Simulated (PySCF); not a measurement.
# H2O: NMR shifts at several levels of theory, part 2 of 2

PySCF 2.14.0. Atoms count from 0. Earlier steps stand in the parts before.

## Step 8: Shielding tensors: LC-wPBE/def2-QZVP

What the job is given:

```
{"job": {"kind": "nmr", "xc": "LC-wPBE", "basis": "def2-QZVP", "pop": false}, "charge": 0, "multiplicity": 1}
O      0.004291     0.378521    -0.002555
H     -0.768585    -0.189524    -0.011120
H      0.775774    -0.191535     0.001121
```

Level: GIAO LC-wPBE/def2-QZVP NMR shielding, non-relativistic, gas phase.

What it wrote:

```text
coarse grid: 2328 points
cycle   1  E = -76.3665470604  dE = -8.526e-02  |g| = 6.234e-01  |ddm| = 8.521e-01
cycle   2  E = -76.3687670422  dE = -2.220e-03  |g| = 6.585e-01  |ddm| = 5.221e-01
cycle   3  E = -76.4344209188  dE = -6.565e-02  |g| = 2.982e-02  |ddm| = 2.182e-01
cycle   4  E = -76.4345471276  dE = -1.262e-04  |g| = 5.887e-03  |ddm| = 1.476e-02
cycle   5  E = -76.4345577388  dE = -1.061e-05  |g| = 8.781e-04  |ddm| = 9.326e-03
cycle   6  E = -76.4345581312  dE = -3.924e-07  |g| = 1.131e-04  |ddm| = 2.747e-03
final grid: 21952 points
cycle   7  E = -76.4299098894  dE = -7.220e-05  |g| = 2.438e-03  |ddm| = 4.630e-02
cycle   8  E = -76.4299103503  dE = -4.609e-07  |g| = 3.492e-04  |ddm| = 2.356e-03
cycle   9  E = -76.4299104011  dE = -5.083e-08  |g| = 2.644e-04  |ddm| = 3.287e-04
cycle  10  E = -76.4299103834  dE =  1.769e-08  |g| = 5.935e-05  |ddm| = 1.063e-04
cycle  11  E = -76.4299103945  dE = -1.108e-08  |g| = 8.719e-06  |ddm| = 4.564e-05
cycle  12  E = -76.4299103945  dE = -4.533e-11  |g| = 1.343e-06  |ddm| = 1.401e-05
converged SCF energy = -76.4299103945

GIAO shielding tensors (ppm)
atom      isotropic    diamagn.    paramagn.     s11        s22        s33       span
  0 O      333.400     377.613     -44.213    306.890    324.560    368.752     61.862
  1 H       30.727      30.754      -0.027     23.419     24.697     44.065     20.646
  2 H       30.726      30.752      -0.026     23.418     24.696     44.063     20.645
```

Wall time 2.4 s (1 thread of Intel Xeon at 2.30GHz, shared host); peak memory 0.39 GiB.

This run: σ O0 333.4, H1 30.73 ppm (means over like atoms).

## Step 9: Shielding tensors: HSE06/def2-QZVP

What the job is given:

```
{"job": {"kind": "nmr", "xc": "HSE06", "basis": "def2-QZVP", "pop": false}, "charge": 0, "multiplicity": 1}
O      0.004291     0.378521    -0.002555
H     -0.768585    -0.189524    -0.011120
H      0.775774    -0.191535     0.001121
```

Level: GIAO HSE06/def2-QZVP NMR shielding, non-relativistic, gas phase.

What it wrote:

```text
coarse grid: 2328 points
cycle   1  E = -76.3134674646  dE =  9.656e-03  |g| = 6.919e-01  |ddm| = 8.572e-01
cycle   2  E = -76.1676791449  dE =  1.458e-01  |g| = 1.131e+00  |ddm| = 7.673e-01
cycle   3  E = -76.3974442393  dE = -2.298e-01  |g| = 3.201e-02  |ddm| = 4.843e-01
cycle   4  E = -76.3976333026  dE = -1.891e-04  |g| = 6.909e-03  |ddm| = 2.237e-02
cycle   5  E = -76.3976399269  dE = -6.624e-06  |g| = 9.436e-04  |ddm| = 2.246e-03
final grid: 21952 points
cycle   6  E = -76.3934356280  dE = -7.147e-05  |g| = 1.850e-03  |ddm| = 5.201e-02
cycle   7  E = -76.3934358697  dE = -2.417e-07  |g| = 2.766e-04  |ddm| = 1.310e-03
cycle   8  E = -76.3934358776  dE = -7.938e-09  |g| = 9.089e-05  |ddm| = 1.930e-04
cycle   9  E = -76.3934358785  dE = -8.611e-10  |g| = 5.042e-05  |ddm| = 6.007e-05
cycle  10  E = -76.3934358789  dE = -4.198e-10  |g| = 6.258e-06  |ddm| = 2.087e-05
converged SCF energy = -76.3934358789

GIAO shielding tensors (ppm)
atom      isotropic    diamagn.    paramagn.     s11        s22        s33       span
  0 O      328.284     380.250     -51.966    300.811    321.219    362.822     62.010
  1 H       30.808      30.634       0.174     23.559     24.886     43.980     20.422
  2 H       30.807      30.631       0.176     23.558     24.885     43.978     20.420
```

It took 2.4 s on 1 thread of Intel Xeon at 2.30GHz, shared host; peak memory 0.39 GiB.

Key values: σ O0 328.3, H1 30.81 ppm (means over like atoms).

## Step 10: NMR shieldings: revPBE/def2-QZVP

What the job is given:

```
{"job": {"kind": "nmr", "xc": "revPBE", "basis": "def2-QZVP", "pop": false}, "charge": 0, "multiplicity": 1}
O      0.004291     0.378521    -0.002555
H     -0.768585    -0.189524    -0.011120
H      0.775774    -0.191535     0.001121
```

Level: GIAO revPBE/def2-QZVP NMR shielding, non-relativistic, gas phase.

What it wrote:

```text
coarse grid: 2328 points
cycle   1  E = -76.3430068032  dE =  5.697e-02  |g| = 7.751e-01  |ddm| = 8.658e-01
cycle   2  E = -75.9515003761  dE =  3.915e-01  |g| = 1.613e+00  |ddm| = 1.051e+00
cycle   3  E = -76.4490420242  dE = -4.975e-01  |g| = 4.938e-02  |ddm| = 7.698e-01
cycle   4  E = -76.4495466318  dE = -5.046e-04  |g| = 1.036e-02  |ddm| = 3.506e-02
cycle   5  E = -76.4495630642  dE = -1.643e-05  |g| = 1.974e-03  |ddm| = 4.192e-03
cycle   6  E = -76.4495638094  dE = -7.452e-07  |g| = 9.835e-05  |ddm| = 1.751e-03
final grid: 21952 points
cycle   7  E = -76.4464629051  dE = -1.139e-04  |g| = 5.092e-03  |ddm| = 6.170e-02
cycle   8  E = -76.4464553007  dE =  7.604e-06  |g| = 8.114e-03  |ddm| = 5.131e-03
cycle   9  E = -76.4464658974  dE = -1.060e-05  |g| = 1.033e-03  |ddm| = 3.409e-03
cycle  10  E = -76.4464660828  dE = -1.854e-07  |g| = 5.860e-05  |ddm| = 4.402e-04
cycle  11  E = -76.4464660832  dE = -4.635e-10  |g| = 1.157e-05  |ddm| = 2.507e-05
converged SCF energy = -76.4464660832

GIAO shielding tensors (ppm)
atom      isotropic    diamagn.    paramagn.     s11        s22        s33       span
  0 O      326.991     380.019     -53.028    298.079    323.136    359.758     61.680
  1 H       31.226      31.084       0.143     24.135     25.561     43.984     19.849
  2 H       31.225      31.081       0.145     24.134     25.560     43.982     19.848
```

Wall time 1.9 s (1 thread of Intel Xeon at 2.30GHz, shared host); peak memory 0.36 GiB.

In short: σ O0 327.0, H1 31.23 ppm (means over like atoms).

## Step 11: NMR shieldings: OLYP/def2-QZVP

What the job is given:

```
{"job": {"kind": "nmr", "xc": "OLYP", "basis": "def2-QZVP", "pop": false}, "charge": 0, "multiplicity": 1}
O      0.004291     0.378521    -0.002555
H     -0.768585    -0.189524    -0.011120
H      0.775774    -0.191535     0.001121
```

With the program's defaults for keys left out, this is: GIAO OLYP/def2-QZVP NMR shielding, non-relativistic, gas phase.

What it wrote:

```text
coarse grid: 2328 points
cycle   1  E = -76.3394578207  dE =  5.595e-02  |g| = 7.757e-01  |ddm| = 8.688e-01
cycle   2  E = -75.9106376288  dE =  4.288e-01  |g| = 1.647e+00  |ddm| = 1.160e+00
cycle   3  E = -76.4479652063  dE = -5.373e-01  |g| = 4.449e-02  |ddm| = 8.681e-01
cycle   4  E = -76.4483500344  dE = -3.848e-04  |g| = 1.014e-02  |ddm| = 5.725e-02
cycle   5  E = -76.4483659762  dE = -1.594e-05  |g| = 2.171e-03  |ddm| = 4.836e-03
cycle   6  E = -76.4483668125  dE = -8.363e-07  |g| = 1.505e-04  |ddm| = 1.813e-03
final grid: 21952 points
cycle   7  E = -76.4482846584  dE = -1.274e-04  |g| = 8.194e-03  |ddm| = 5.879e-02
cycle   8  E = -76.4482602226  dE =  2.444e-05  |g| = 1.408e-02  |ddm| = 8.900e-03
cycle   9  E = -76.4482934641  dE = -3.324e-05  |g| = 1.094e-03  |ddm| = 6.119e-03
cycle  10  E = -76.4482936827  dE = -2.186e-07  |g| = 5.263e-05  |ddm| = 5.309e-04
cycle  11  E = -76.4482936832  dE = -5.544e-10  |g| = 3.802e-06  |ddm| = 3.650e-05
converged SCF energy = -76.4482936832

GIAO shielding tensors (ppm)
atom      isotropic    diamagn.    paramagn.     s11        s22        s33       span
  0 O      328.177     379.438     -51.262    299.404    325.705    359.421     60.017
  1 H       31.138      31.257      -0.119     24.023     25.447     43.944     19.922
  2 H       31.137      31.254      -0.117     24.022     25.447     43.942     19.920
```

Run time: 2.1 s. Hardware: 1 thread of Intel Xeon at 2.30GHz, shared host; peak memory 0.36 GiB.

This run: σ O0 328.2, H1 31.14 ppm (means over like atoms).

## Step 12: NMR shieldings: HCTH407/def2-QZVP

What the job is given:

```
{"job": {"kind": "nmr", "xc": "HCTH407", "basis": "def2-QZVP", "pop": false}, "charge": 0, "multiplicity": 1}
O      0.004291     0.378521    -0.002555
H     -0.768585    -0.189524    -0.011120
H      0.775774    -0.191535     0.001121
```

With the program's defaults for keys left out, this is: GIAO HCTH407/def2-QZVP NMR shielding, non-relativistic, gas phase.

What it wrote:

```text
coarse grid: 2328 points
cycle   1  E = -76.3449239338  dE =  6.103e-02  |g| = 8.095e-01  |ddm| = 8.777e-01
cycle   2  E = -75.9157657732  dE =  4.292e-01  |g| = 1.668e+00  |ddm| = 1.209e+00
cycle   3  E = -76.4619930047  dE = -5.462e-01  |g| = 4.892e-02  |ddm| = 8.962e-01
cycle   4  E = -76.4625127418  dE = -5.197e-04  |g| = 1.099e-02  |ddm| = 5.181e-02
cycle   5  E = -76.4625312423  dE = -1.850e-05  |g| = 2.500e-03  |ddm| = 6.236e-03
cycle   6  E = -76.4625323606  dE = -1.118e-06  |g| = 2.605e-04  |ddm| = 2.663e-03
final grid: 21952 points
cycle   7  E = -76.4623009457  dE = -1.339e-04  |g| = 2.831e-03  |ddm| = 5.894e-02
cycle   8  E = -76.4623012498  dE = -3.041e-07  |g| = 5.650e-04  |ddm| = 1.198e-03
cycle   9  E = -76.4623011740  dE =  7.580e-08  |g| = 8.834e-04  |ddm| = 5.900e-04
cycle  10  E = -76.4623013069  dE = -1.329e-07  |g| = 4.225e-05  |ddm| = 3.841e-04
cycle  11  E = -76.4623013071  dE = -2.447e-10  |g| = 4.150e-06  |ddm| = 3.194e-05
converged SCF energy = -76.4623013071

GIAO shielding tensors (ppm)
atom      isotropic    diamagn.    paramagn.     s11        s22        s33       span
  0 O      327.256     376.787     -49.531    298.555    323.084    360.128     61.573
  1 H       31.003      31.194      -0.191     23.868     25.281     43.859     19.991
  2 H       31.002      31.192      -0.190     23.867     25.280     43.857     19.990
```

Wall time 2.3 s (1 thread of Intel Xeon at 2.30GHz, shared host); peak memory 0.36 GiB.

In short: σ O0 327.3, H1 31.00 ppm (means over like atoms).

## Step 13: Nuclear shieldings: wB97X/def2-QZVP

What the job is given:

```
{"job": {"kind": "nmr", "xc": "wB97X", "basis": "def2-QZVP", "pop": false}, "charge": 0, "multiplicity": 1}
O      0.004291     0.378521    -0.002555
H     -0.768585    -0.189524    -0.011120
H      0.775774    -0.191535     0.001121
```

Method: GIAO wB97X/def2-QZVP NMR shielding, non-relativistic, gas phase.

What it wrote:

```text
coarse grid: 2328 points
cycle   1  E = -76.3844197316  dE = -7.712e-02  |g| = 6.178e-01  |ddm| = 8.528e-01
cycle   2  E = -76.3840438654  dE =  3.759e-04  |g| = 6.635e-01  |ddm| = 5.059e-01
cycle   3  E = -76.4521848225  dE = -6.814e-02  |g| = 2.787e-02  |ddm| = 2.083e-01
cycle   4  E = -76.4523083417  dE = -1.235e-04  |g| = 6.454e-03  |ddm| = 2.180e-02
cycle   5  E = -76.4523194745  dE = -1.113e-05  |g| = 9.986e-04  |ddm| = 1.429e-02
cycle   6  E = -76.4523199042  dE = -4.297e-07  |g| = 1.292e-04  |ddm| = 3.557e-03
final grid: 21952 points
cycle   7  E = -76.4485396597  dE = -6.430e-05  |g| = 3.877e-03  |ddm| = 4.537e-02
cycle   8  E = -76.4485398704  dE = -2.106e-07  |g| = 3.682e-03  |ddm| = 2.789e-03
cycle   9  E = -76.4485418539  dE = -1.983e-06  |g| = 2.724e-04  |ddm| = 1.129e-03
cycle  10  E = -76.4485418736  dE = -1.972e-08  |g| = 4.296e-05  |ddm| = 2.468e-04
cycle  11  E = -76.4485418747  dE = -1.080e-09  |g| = 1.021e-05  |ddm| = 6.356e-05
cycle  12  E = -76.4485418747  dE = -6.416e-11  |g| = 1.437e-06  |ddm| = 1.953e-05
converged SCF energy = -76.4485418747

GIAO shielding tensors (ppm)
atom      isotropic    diamagn.    paramagn.     s11        s22        s33       span
  0 O      330.409     380.790     -50.381    303.397    322.245    365.585     62.188
  1 H       30.774      30.423       0.351     23.501     24.799     44.022     20.520
  2 H       30.773      30.420       0.353     23.500     24.798     44.020     20.519
```

It took 2.3 s on 1 thread of Intel Xeon at 2.30GHz, shared host; peak memory 0.39 GiB.

Key values: σ O0 330.4, H1 30.77 ppm (means over like atoms).

## Step 14: Comparing the runs: NMR shifts

Isotropic shieldings (ppm), means over like atoms, with basis size and wall time:

| run | H1 | O0 | functions | time |
| --- | --- | --- | --- | --- |
| mPW1PW91/def2-QZVP | 30.83 | 328.0 | 117 | 1.6 s |
| WP04/def2-QZVP | 30.90 | 317.5 | 117 | 1.7 s |
| B97-2/def2-QZVP | 30.91 | 327.1 | 117 | 1.6 s |
| BHandHLYP/def2-QZVP | 30.59 | 327.1 | 117 | 1.6 s |
| CAM-B3LYP/def2-QZVP | 30.69 | 330.1 | 117 | 2 s |
| wB97X-D/def2-QZVP | 30.80 | 328.3 | 117 | 1.5 s |
| LC-wPBE/def2-QZVP | 30.73 | 333.4 | 117 | 2.4 s |
| HSE06/def2-QZVP | 30.81 | 328.3 | 117 | 2.4 s |
| revPBE/def2-QZVP | 31.23 | 327.0 | 117 | 1.9 s |
| OLYP/def2-QZVP | 31.14 | 328.2 | 117 | 2.1 s |
| HCTH407/def2-QZVP | 31.00 | 327.3 | 117 | 2.3 s |
| wB97X/def2-QZVP | 30.77 | 330.4 | 117 | 2.3 s |

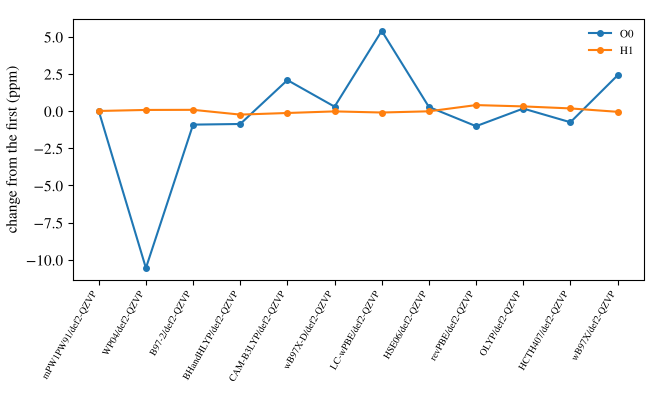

How the tabulated atoms move from run to run.

## Step 15: Summary of results

What follows sums up all 2 parts.

| quantity | value |
| --- | --- |
| shieldings of H, O (mPW1PW91/def2-QZVP, a mean where the table joins atoms) | H1 30.8, O0 328.0 ppm |
| range of the shielding of O0 | 317.5 to 333.4 ppm |

In words: Single values in the summary come from the first run of each kind that ended normally (mPW1PW91/def2-QZVP), which need not be the best level. At mPW1PW91/def2-QZVP: Shielding is most anisotropic at O0 (span 62 ppm, paramagnetic term -53 ppm). In ppm, O0 moves most: its shielding spreads over 15.9 ppm, from 317.5 (WP04/def2-QZVP) to 333.4 (LC-wPBE/def2-QZVP).
